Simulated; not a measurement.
**Sc2COF MXene monolayer in a perpendicular field**

Wanted: the out-of-plane response of the Sc2COF MXene monolayer. A positive field points along +c.

Main program and level: unnamed code; plane-wave DFT, PBE-D3(BJ), built-in PAW.

## (1) Starting point

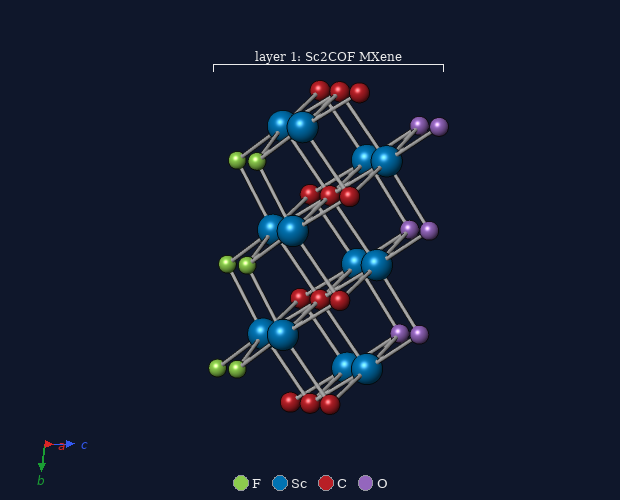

The starting structure, seen from the side, with the c axis across the page (fluorine green, scandium blue, carbon red, oxygen purple). 2×3×1 cells are drawn. Some periodic images of atoms are drawn too.

The cell holds 5 atoms: 1 F, 2 Sc, 1 C and 1 O. Its edges and angles: a = 3.226 Å, b = 3.226 Å, c = 40.368 Å, α = 90.0°, β = 90.0°, γ = 120.0°. Vacuum lies along c.

## (2) Relaxing the slab

The starting cell is a guess, so the in-plane lattice and the atoms are relaxed first, with the slab cut off from its images along the normal.

Contents of input.yaml:

```yaml
crystal:
  lattice:
    - [3.22608, 0.0, 0.0]
    - [-1.61304, 2.7938672346, 0.0]
    - [0.0, 0.0, 40.3677128248]
  atoms:
    - { symbol: F, position: [0.3333333333, 0.6666666667, 0.442185072] }
    - { symbol: Sc, position: [0.6666666667, 0.3333333333, 0.4662129331], spin: 1.0 }
    - { symbol: C, position: [0.0, 0.0, 0.4977461841] }
    - { symbol: Sc, position: [0.3333333333, 0.6666666667, 0.529279435], spin: 1.0 }
    - { symbol: O, position: [0.6666666667, 0.3333333333, 0.557814928] }
  periodic: [true, true, false]
magnetization:
  spin_polarized: true
kpoints:
  mp_grid: { grid: [12, 12, 1] }
hamiltonian:
  xc: pbe
  dispersion: d3bj
scf:
  occupations: { method: fermi_dirac, width: 0.05 }
  convergence: { dr2_threshold: 1.0e-09 }
relax:
  f_tol: 0.004
  max_steps: 90
  cell: {}
output:
  write_potential: true
  write_density: true
  volumetric_format: npy
```

Started as:

```console
dft run input.yaml --threads 4 --pin off --max-ram 6144MiB --backend cpu --events-out ev --progress --plain --runs-dir out
```

Numbers of over 12 decimals in the logs are rounded to 6 here.

Log:

```text
Warning: relax.cell: scf.convergence.dr2_threshold = 1e-9 eV is looser than the 2.32404861072e-10 eV advised for a relaxation that steers and ends on the stress (1e-10 eV for each atom of the cell: 5, times the square of relax.cell.stress_2d_tol = 0.05 N/m over 14.7 Å (the atoms' height at the walk's start and 5 Å past either face), 3.409e-2 GPa, over a crystal's default 0.05). What an SCF threshold leaves in a stress goes as its square root, and in the free energy as the threshold itself, and one threshold admits the most on a small cell: [figures from the program's tests cut] Set scf.convergence.dr2_threshold to 2.32404861072e-10 eV or tighter. [rest of the remark cut]
Engine: dft, x86_64-unknown-linux-gnu
Pseudopotentials: kind: paw
Pseudopotential: F, paw, valence charge 7, recommended cutoff 420 eV (normal), F.paw
Pseudopotential: Sc, paw, valence charge 11, recommended cutoff 420 eV (normal), Sc.paw
Pseudopotential: C, paw, valence charge 4, recommended cutoff 420 eV (normal), C.paw
Pseudopotential: O, paw, valence charge 6, recommended cutoff 420 eV (normal), O.paw
Functional definition: PBE
  parameter kappa = 0.804
  parameter beta = 0.066725
  exchange = pbe_x(kappa = kappa, mu = beta*pi^2/3)
  correlation = pbe_c(beta = beta)
Crystal: 5 atoms, lattice volume = 363.844 Å³
Basis set: ecut = 420 eV, 7215 PW (Γ), exchange–correlation on 48×48×540 points (8 copies of the dense FFT grid, shifted against one another)
Bands: 26, of which v1, the nominal top of the filled ones, is band 20 counted from 1 (19 counted from 0)
Symmetry: 6 space group operations
Space group: P3m1 (ITA 156), of the structure as read, at distance tolerance 7.1e-5 Å
Magnetic group: BNS 156.49 (UNI 1279), of the structure as read, at distance tolerance 7.1e-5 Å
k-points: 19 of 144 (time reversal used)
Non-local potential: F, projectors of the file, l = 0: 2, l = 1: 2, l = 2: 1
Non-local potential: Sc, projectors of the file, l = 0: 3, l = 1: 2, l = 2: 3, l = 3: 1
Non-local potential: C, projectors of the file, l = 0: 2, l = 1: 2, l = 2: 1
Non-local potential: O, projectors of the file, l = 0: 2, l = 1: 2, l = 2: 1
PAW form: soft (Blöchl's): semilocal exchange-correlation on the pseudo side does not see the compensation charge
PAW one-centre angular grid: F, 110 points (default); XC on 64 Gauss nodes
PAW one-centre angular grid: Sc, 590 points (default); XC on 64 Gauss nodes
PAW one-centre angular grid: C, 110 points (default); XC on 64 Gauss nodes
PAW one-centre angular grid: O, 110 points (default); XC on 64 Gauss nodes
Initial density: superposition of atomic densities (neutral atoms: chi_scale 0, normalization atom)
Starting moments: Σ|m| = 2 μB on 2 of 5 sites
Initial wavefunctions: pseudopotential atomic-orbital guess
Functional: x = pbe(κ = 0.804, μ = 0.219515), c = pbe(β = 0.066725)
SCF iter   1: F=—  HF=-5907.368007 eV  |F-HF|=—  |Δ(HF+E_count)|=         —  Δρ=3.53e-2 (↑3.53e-2 ↓2.46e-2)  dr2=1.96e1  dr2_m=5.96e-1  M=0.403 μB ∫|m|=0.442 μB  β_m=0.30  ethr=3.10e-3  ⟨swp⟩=11.9  Hψ=6897  notcnv=0
Mixer restart at iter 1: flushing history
preconditioner: auto → LDOS  [metal: Δε(μ)=0.038 eV  Ē_g=18.165 eV  σ=0.050 eV  W_gap=0.19  n_scr=24 (ndim 8)  ℏωp=11.5 eV  f_vac=0.794  D(μ)=4.19/eV (n_scr^D=18)]
spin=Collinear: LDOS preconditioning applied to the charge; magnetization (m = ρ↑ − ρ↓) channel mixes plain (no charge-response kernel on spin).
SCF iter   2: F=—  HF=-5905.096932 eV  |F-HF|=—  |Δ(HF+E_count)|=    2.27e0  Δρ=2.48e-2 (↑2.48e-2 ↓1.73e-2)  dr2=1.08e1  dr2_m=2.98e-1  M=0.385 μB ∫|m|=0.417 μB  β_m=0.54  ethr=3.10e-3  ⟨swp⟩=3.7  Hψ=2389  notcnv=0  defer=71
SCF iter   3: F=—  HF=-5903.383278 eV  |F-HF|=—  |Δ(HF+E_count)|=    1.71e0  Δρ=8.51e-3 (↑8.51e-3 ↓8.38e-3)  dr2=1.75e0  dr2_m=1.34e-2  M=0.294 μB ∫|m|=0.300 μB  β_m=0.64  ethr=3.10e-3  ⟨swp⟩=6.5  Hψ=2930  notcnv=0  defer=72
SCF iter   4: F=—  HF=-5903.227766 eV  |F-HF|=—  |Δ(HF+E_count)|=   1.56e-1  Δρ=3.67e-3 (↑3.11e-3 ↓3.67e-3)  dr2=2.19e-1  dr2_m=1.89e-3  M=0.256 μB ∫|m|=0.278 μB  β_m=0.70  ethr=3.10e-3  ⟨swp⟩=3.7  Hψ=1789  notcnv=0  defer=77
SCF iter   5: F=—  HF=-5903.221678 eV  |F-HF|=—  |Δ(HF+E_count)|=         —  Δρ=1.34e-3 (↑1.19e-3 ↓1.34e-3)  dr2=1.45e-2  dr2_m=2.27e-3  M=0.342 μB ∫|m|=0.363 μB  β_m=0.70  ethr=5.63e-4  ⟨swp⟩=3.9  Hψ=2055  notcnv=0  defer=77
SCF iter   6: F=—  HF=-5903.232576 eV  |F-HF|=—  |Δ(HF+E_count)|=   1.09e-2  Δρ=9.38e-4 (↑9.38e-4 ↓8.87e-4)  dr2=2.17e-3  dr2_m=2.52e-3  M=0.404 μB ∫|m|=0.427 μB  β_m=0.85  ethr=3.72e-5  ⟨swp⟩=3.9  Hψ=2154  notcnv=0  defer=74
SCF iter   7: F=—  HF=-5903.233816 eV  |F-HF|=—  |Δ(HF+E_count)|=   1.24e-3  Δρ=9.41e-4 (↑6.24e-4 ↓9.41e-4)  dr2=1.15e-3  dr2_m=1.98e-3  M=0.483 μB ∫|m|=0.513 μB  β_m=0.91  ethr=5.56e-6  ⟨swp⟩=3.1  Hψ=2016  notcnv=0  defer=76
SCF iter   8: F=—  HF=-5903.234051 eV  |F-HF|=—  |Δ(HF+E_count)|=   2.35e-4  Δρ=4.04e-4 (↑3.22e-4 ↓4.04e-4)  dr2=1.14e-4  dr2_m=4.20e-4  M=0.552 μB ∫|m|=0.593 μB  β_m=0.96  ethr=2.96e-6  ⟨swp⟩=3.3  Hψ=2016  notcnv=0  defer=75
SCF iter   9: F=—  HF=-5903.234143 eV  |F-HF|=—  |Δ(HF+E_count)|=   9.17e-5  Δρ=2.85e-4 (↑1.43e-4 ↓2.85e-4)  dr2=2.23e-4  dr2_m=1.17e-4  M=0.587 μB ∫|m|=0.640 μB  β_m=0.79  ethr=2.92e-7  ⟨swp⟩=4.1  Hψ=2408  notcnv=0  defer=74
SCF iter  10: F=—  HF=-5903.234141 eV  |F-HF|=—  |Δ(HF+E_count)|=   1.74e-6  Δρ=6.77e-5 (↑3.70e-5 ↓6.77e-5)  dr2=2.88e-5  dr2_m=3.70e-6  M=0.578 μB ∫|m|=0.629 μB  β_m=0.74  ethr=2.92e-7  ⟨swp⟩=2.9  Hψ=1808  notcnv=0  defer=74
SCF iter  11: F=—  HF=-5903.234151 eV  |F-HF|=—  |Δ(HF+E_count)|=   1.01e-5  Δρ=2.28e-5 (↑1.67e-5 ↓2.28e-5)  dr2=3.58e-6  dr2_m=9.25e-7  M=0.577 μB ∫|m|=0.628 μB  β_m=0.75  ethr=7.37e-8  ⟨swp⟩=2.8  Hψ=1618  notcnv=0  defer=73
SCF iter  12: F=—  HF=-5903.234153 eV  |F-HF|=—  |Δ(HF+E_count)|=   1.20e-6  Δρ=5.87e-6 (↑5.70e-6 ↓5.87e-6)  dr2=1.19e-7  dr2_m=7.50e-8  M=0.576 μB ∫|m|=0.627 μB  β_m=0.76  ethr=9.17e-9  ⟨swp⟩=3.3  Hψ=1845  notcnv=0  defer=73
SCF iter  13: F=—  HF=-5903.234153 eV  |F-HF|=—  |Δ(HF+E_count)|=   2.68e-7  Δρ=1.69e-6 (↑1.61e-6 ↓1.69e-6)  dr2=1.99e-8  dr2_m=1.55e-9  M=0.577 μB ∫|m|=0.627 μB  β_m=0.71  ethr=3.05e-10  ⟨swp⟩=3.2  Hψ=2033  notcnv=0  defer=73
SCF iter  14: F=—  HF=-5903.234153 eV  |F-HF|=—  |Δ(HF+E_count)|=   8.08e-8  Δρ=8.36e-7 (↑6.59e-7 ↓8.36e-7)  dr2=3.28e-9  dr2_m=1.38e-9  M=0.577 μB ∫|m|=0.627 μB  β_m=0.76  ethr=5.10e-11  ⟨swp⟩=3.2  Hψ=1949  notcnv=0  defer=73
[...]
relax step   4: F+E_penalty+E_count = -5904.41629530 eV  Δ(F+E_penalty+E_count) = -4.232e-2 eV  max|allowed force component| = 2.337e-1 eV/Å  Δτ_max = 0.0451 Å  P = -0.105 N/m  Ω = 364.715 Å³  energy of the carried Pulay correction = -4.364e-4 eV  fix = [c, alpha, beta]  reactions: c -0.000 N/m  (12 SCF iters, accepted)
[...]
relax step   5: F+E_penalty+E_count = -5904.41732787 eV  Δ(F+E_penalty+E_count) = -1.033e-3 eV  max|allowed force component| = 9.222e-2 eV/Å  Δτ_max = 0.0163 Å  P = -0.542 N/m  Ω = 366.792 Å³  energy of the carried Pulay correction = -1.472e-3 eV  fix = [c, alpha, beta]  reactions: c -0.000 N/m  (10 SCF iters, accepted)
[...]
relax step   6: F+E_penalty+E_count = -5904.41869823 eV  Δ(F+E_penalty+E_count) = -1.370e-3 eV  max|allowed force component| = 3.848e-2 eV/Å  Δτ_max = 0.0072 Å  P = -0.143 N/m  Ω = 365.689 Å³  energy of the carried Pulay correction = -9.228e-4 eV  fix = [c, alpha, beta]  reactions: c -0.000 N/m  (9 SCF iters, accepted)
[...]
relax step   7: F+E_penalty+E_count = -5904.41902199 eV  Δ(F+E_penalty+E_count) = -3.238e-4 eV  max|allowed force component| = 8.943e-3 eV/Å  Δτ_max = 0.0031 Å  P = +0.001 N/m  Ω = 365.259 Å³  energy of the carried Pulay correction = -7.080e-4 eV  fix = [c, alpha, beta]  reactions: c +0.000 N/m  (7 SCF iters, accepted)
[...]
relax step   8: F+E_penalty+E_count = -5904.41899301 eV  Δ(F+E_penalty+E_count) = +2.898e-5 eV  max|allowed force component| = 1.783e-3 eV/Å  Δτ_max = 0.0015 Å  P = -0.002 N/m  Ω = 365.335 Å³  energy of the carried Pulay correction = -7.462e-4 eV  fix = [c, alpha, beta]  reactions: c -0.000 N/m  (6 SCF iters, accepted)
Initial wavefunctions: pseudopotential atomic-orbital guess (no wavefunctions were taken with the density)
iter 1 solved again at ethr=8.87e-8 eV; its pass at ethr=3.10e-3 eV (dr2=3.46e-5 eV) is discarded
SCF iter   1: F=—  HF=-5904.419695 eV  |F-HF|=—  |Δ(HF+E_count)|=         —  Δρ=9.77e-6 (↑9.77e-6 ↓9.17e-6)  dr2=1.61e-7  dr2_m=3.47e-9  M=0.803 μB ∫|m|=0.815 μB  β_m=0.65  ethr=8.87e-8  ⟨swp⟩=6.7  Hψ=10743  notcnv=0
preconditioner: auto → LDOS  [metal: Δε(μ)=0.054 eV  Ē_g=8.839 eV  σ=0.050 eV  W_gap=0.27  n_scr=20 (ndim 8)  ℏωp=8.9 eV  f_vac=0.807  D(μ)=2.13/eV (n_scr^D=12)]
spin=Collinear: LDOS preconditioning applied to the charge; magnetization (m = ρ↑ − ρ↓) channel mixes plain (no charge-response kernel on spin).
SCF iter   2: F=—  HF=-5904.419750 eV  |F-HF|=—  |Δ(HF+E_count)|=   5.55e-5  Δρ=4.11e-6 (↑4.11e-6 ↓3.76e-6)  dr2=1.39e-7  dr2_m=4.76e-10  M=0.803 μB ∫|m|=0.815 μB  β_m=0.45  ethr=4.13e-10  ⟨swp⟩=3.7  Hψ=2531  notcnv=0
SCF iter   3: F=—  HF=-5904.419765 eV  |F-HF|=—  |Δ(HF+E_count)|=   1.49e-5  Δρ=2.75e-6 (↑2.75e-6 ↓2.52e-6)  dr2=5.79e-8  dr2_m=1.51e-10  M=0.803 μB ∫|m|=0.815 μB  β_m=0.73  ethr=3.57e-10  ⟨swp⟩=2.0  Hψ=1208  notcnv=0
SCF iter   4: F=—  HF=-5904.419794 eV  |F-HF|=—  |Δ(HF+E_count)|=   2.90e-5  Δρ=6.85e-7 (↑6.85e-7 ↓3.57e-7)  dr2=2.61e-9  dr2_m=3.72e-10  M=0.803 μB ∫|m|=0.815 μB  β_m=0.67  ethr=1.49e-10  ⟨swp⟩=2.9  Hψ=1493  notcnv=0
SCF iter   5: F=-5904.419794 eV  HF=-5904.419794 eV  |F-HF|=2.64e-7  |Δ(HF+E_count)|=   1.82e-7  Δρ=1.79e-7 (↑1.79e-7 ↓1.49e-7)  dr2=6.66e-10  dr2_m=2.86e-11  M=0.803 μB ∫|m|=0.815 μB  ethr=2.56e-12  ⟨swp⟩=12.2  Hψ=7803  notcnv=0
SCF 9 converged in 5 iterations: F = -5904.419794 eV  dr2 = 6.66e-10
relax step   9: F+E_penalty+E_count = -5904.41979417 eV  Δ(F+E_penalty+E_count) = -8.012e-4 eV  max|allowed force component| = 1.817e-3 eV/Å  Δτ_max = 0.0000 Å  P = +0.019 N/m  Ω = 365.335 Å³  fix = [c, alpha, beta]  reactions: c +0.000 N/m  stress off target by 1.86e-2 N/m on what of the cell is left free  SCF on the basis re-selected at this cell (its energy is not comparable with the rows above)  (5 SCF iters)
basis re-selected at this cell: Δ(F+E_penalty+E_count) = -8.012e-4 eV, ΔP = +0.020 N/m vs the last step (what re-selecting the basis moved, of the pressure what is left beyond the Pulay correction that the steps carried, after the strain that the cell walked since its last selection, with what the two solves' SCF thresholds leave and, on support functions, any second-order correction that the steps lacked; it is no m [...]
WARN: The output density's exchange-correlation potential varies sharply where the density is thin. Do not read a vacuum level from v_tot or v_xc, or from such a field of the output density. On a cell that repeats whose density bears no net charge and no dipole along the vacuum's axis use v_es (v_loc + v_h of the components); under efield.dipole_correction with no amplitude use v_es + v_field, which holds any externa [...]
SCF converged after 5 iterations
Magnetization: 0.8026 μB (19.9013 up, 19.0987 down)
Absolute magnetization: 0.8166 μB (∫|ρ↑−ρ↓|, with the PAW one-centre terms)
Spin contamination: 0.0050 ħ² per cell (⟨S²⟩ above its minimum at these occupations)
Per-site moments (μB) at R_I (Å): [(0.00915663, 0.908224), (0.081020, 0.908224), (0.454713, 0.924831), (0.0043637, 0.828475), (0.037429, 0.828475)]
Free energy (F): -5904.419794 eV
Harris-Foulkes:  -5904.419794 eV  (|F-HF|=2.64e-7)
Internal energy: -5904.403100 eV  (E = F + TS)
E sigma→0 (E₀):  -5904.411447 eV
Entropy (-TS):   -0.016694 eV (-3.339 meV/atom)
Fermi energy:    -5.993730 eV
--- Per-component energies (eV) ---
  E_band       = -899.174494
  E_kinetic    = 994.737584
  E_local      = -123951.318321  (includes V_loc(G=0)·N_el)
  E_nonlocal   = 308.460334
  E_hartree    = 61301.835692
  E_xc         = -413.136655
  E_vxc        = -517.994720  (∫ρ·V_xc dr)
  E_paw        = -2366.275124  (= ΣΔE_a)
  E_vpaw       = -336.734092  (= ΣTr[D̂ρ^β])
  E_aug_tail   = 0.004529  (compensation charges beyond the density's cutoff)
  E_ewald      = 58222.169931
  E_disp       = -0.881069  (pairwise vdW)
  E_smearing   = -0.016694  (= −TS)
  E_closure    = -0.000000  (closes the sum)
  Σ components = -5904.419794   (vs F -5904.419794, Δ=0.00e0)
--- Forces (eV/Å), atoms counted from 1 ---
  atom   1  F      0.00000000     0.00000000    -0.00181816
  atom   2  Sc     0.00000000    -0.00000000     0.00035153
  atom   3  C      0.00000000    -0.00000000     0.00160685
  atom   4  Sc    -0.00000000    -0.00000000    -0.00094701
  atom   5  O      0.00000000     0.00000000     0.00079902
  max |Σ_I F_I| component: 7.76e-6 eV/Å
--- 2D stress c σ (N/m, compression-positive) ---
        0.018570      -0.000000       0.000000
        0.000000       0.018570      -0.000000
        0.000000      -0.000000       0.000000
  P = ½ c Tr σ = 0.0186 N/m
--- Band table (eV; the first three rows and the last of 38) ---
  k-point 0 ↑: bands = [... 16 lower, -8.7957, -6.9492, -5.8186, -5.8186, -2.8489, -2.8489, -2.5726, -1.7541, ... 2 higher]
  k-point 1 ↑: bands = [... 16 lower, -8.7463, -6.9117, -6.0171, -5.8811, -2.9582, -2.7645, -2.4587, -1.7928, ... 2 higher]
  k-point 2 ↑: bands = [... 16 lower, -8.6125, -7.0208, -6.3309, -6.0313, -3.1364, -2.5390, -2.3909, -1.8577, ... 2 higher]
  k-point 18 ↓: bands = [... 16 lower, -8.2460, -7.5690, -6.8600, -6.3059, -2.7095, -2.2261, -1.9363, -1.4193, ... 2 higher]
  the weakly bound empty levels are not read free of the cell's end (no_gap_told)
--- Relaxed structure (8 steps of the walk, 8 accepted, 1 SCFs on fresh bases) ---
  F+E_penalty+E_count = -5904.41979417 eV   max|allowed force component| = 1.817e-3 eV/Å   (the final SCF, on the basis selected at the relaxed cell)
  cell:  # Å, volume = 365.3352 Å³
    - [3.232685, 2.4442750483147827e-19, 0]
    - [-1.616342, 2.799587, 0]
    - [0, 0, 40.3677128248]
  atoms:
    - { symbol: F, position: [0.333333, 0.666667, 0.436762] }
    - { symbol: Sc, position: [0.666667, 0.333333, 0.465697] }
    - { symbol: C, position: [-5.906332531136827e-19, 0, 0.496471] }
    - { symbol: Sc, position: [0.333333, 0.666667, 0.537966] }
    - { symbol: O, position: [0.666667, 0.333333, 0.556343] }
```

Run time: 61 s. Hardware: 4 threads of AMD EPYC 9R14 (Zen 4), shared host; peak memory 0.93 GiB.

Relaxation path:

```csv
step,energy less that of the first step (eV),largest force component (eV/Å),volume (Å³)
1,0.0000,4.7063,363.84
2,-0.9330,2.2833,366.20
3,-1.1398,0.9645,358.37
4,-1.1821,0.2337,364.72
5,-1.1832,0.0922,366.79
6,-1.1845,0.0385,365.69
7,-1.1849,0.0089,365.26
8,-1.1848,0.0018,365.34
9*,-1.1856,0.0018,365.34
```

Relaxation steps marked * repeat the geometry before them on a plane-wave basis chosen anew for their cell, so energy and pressure can jump there.

Forces are held to the 6 operations that the run works with; a distortion that breaks them can't arise in this run.

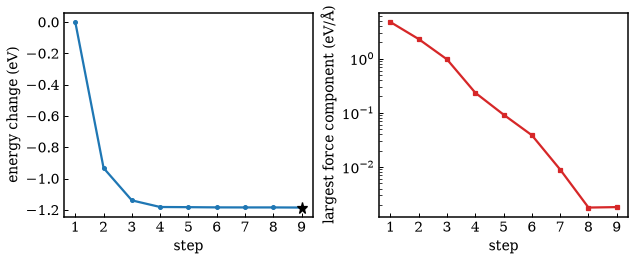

Energy and largest force along the relaxation. Stars mark steps on a basis chosen anew.

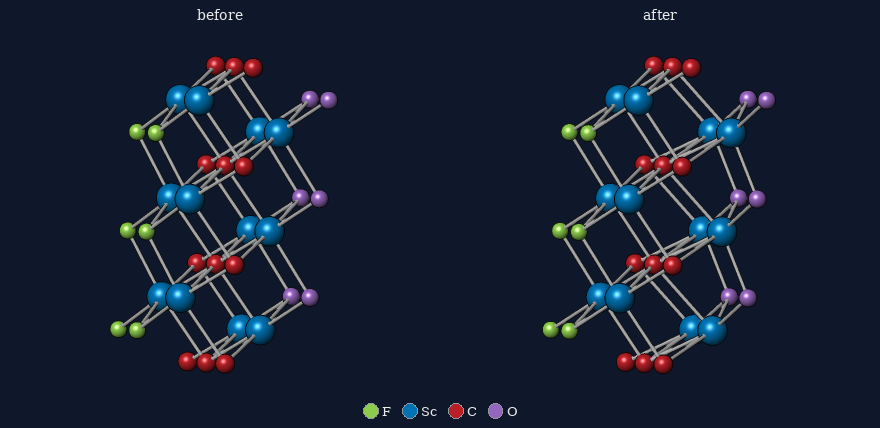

The structure before and after the relaxation, drawn at the same scale.

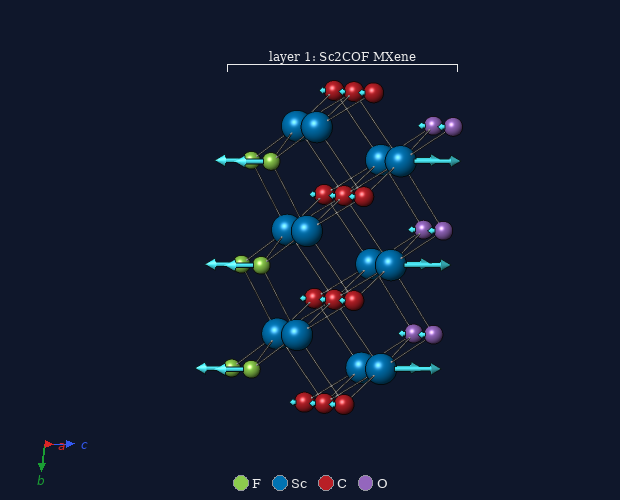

Displacements in the relaxation, exaggerated, measured against the changing cell; the longest in the cell stands for 0.35 Å. 2×3×1 cells are drawn. Some periodic images of atoms are drawn too.

```csv
cell as run,before,after,change
a (Å),3.226,3.233,+0.2 %
b (Å),3.226,3.233,+0.2 %
```

The atoms that moved most (Å, along periodic axes as changes of fractional coordinates times the final cell, across vacuum about the mean position):

```csv
atom,dx,dy,dz,length
Sc4,0.000,0.000,0.351,0.351
F1,0.000,0.000,-0.219,0.219
O5,0.000,0.000,-0.059,0.059
C3,0.000,0.000,-0.051,0.051
Sc2,0.000,0.000,-0.021,0.021
```

Final coordinates:

```xyz
5
Lattice="3.2327 0.0000 0.0000 -1.6163 2.7996 0.0000 0.0000 0.0000 40.3677" Properties=species:S:1:pos:R:3
F     0.0000    1.8664   17.6311
Sc    1.6163    0.9332   18.7991
C     0.0000    0.0000   20.0414
Sc    0.0000    1.8664   21.7164
O     1.6163    0.9332   22.4583
```

Numbers from this step:

* energy at zero smearing: -5904.4114 eV
* total moment: 0.8026 μB
* site moments: 0.009157, 0.08102, 0.4547, 0.004364, 0.03743 μB

Site moment by atom:

```csv
atom,site moment (μB)
F1,0.009
Sc2,0.081
C3,0.455
Sc4,0.004
O5,0.037
```

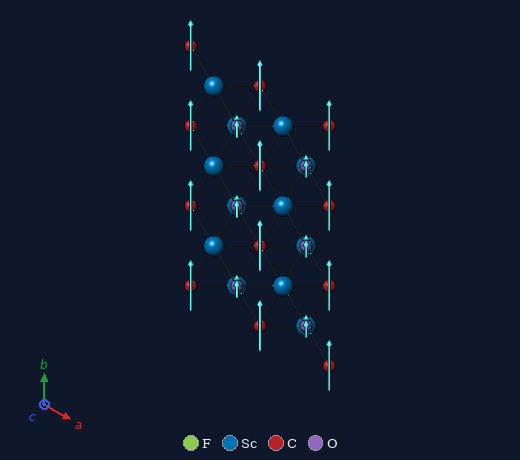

Site moment as arrows, the longest 0.455 μB. Up and down stand for the sign. Arrows give size and sign along the axis of quantisation, drawn up and down the page. Each arrow also spans its atom, so small moments look longer than they are. F lies hidden behind other atoms in this view. 2×3×1 cells are drawn. Some periodic images of atoms are drawn too.

The lattice constant a goes from 3.226 to 3.233 Å.

[end of part 1 of 3]

[Logs are printed without paths, hosts, clocks, repeated set-up lines and the standing remarks that a program may print on its own settings, such as how far it seeks lower states.]

[Hosts, paths, dates, database ids (printed as entryN), source tags and the programs' standing remarks are cut or masked in the printed files.]

[Maps of the electrostatic potential energy from the program leave out the sawtooth potential of an applied field or a dipole correction, so their vacuum need not be flat; planar profiles and work functions include it.]
